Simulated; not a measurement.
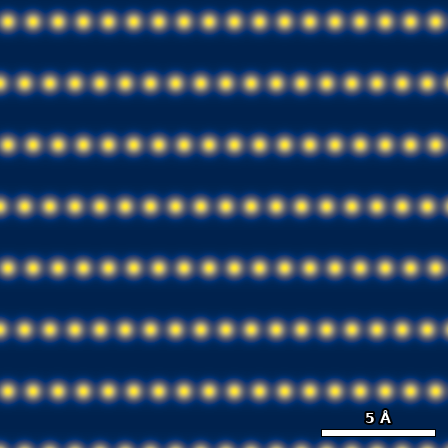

Z-contrast image of Tb (P6_3/mmc, No. 194) along [310]. Simulation: incoherent imaging, intensity Z^1.6 per atom, probe width 0.64 Å, thin sample. The probe carries 15 % of its weight in a tail 2.5 times as wide. Model: the end point of a relaxation at fixed volume with the program, DFT PBEsol, scalar-relativistic, plane waves, PAW.

Q: Interpret the image.

A: The columns repeat on a rectangular net of 1.13 × 5.54 Å (plane group p2mg). All columns are alike (Tb). The shortest distance between visible columns is 1.13 Å in projection. Along the beam the structure repeats every 9.15 Å.

Time and hardware: the PBEsol fixed-volume relaxation behind this (2 atoms in its input) took 92 s of wall time on 4 threads (processor not recorded). The program was a development build.
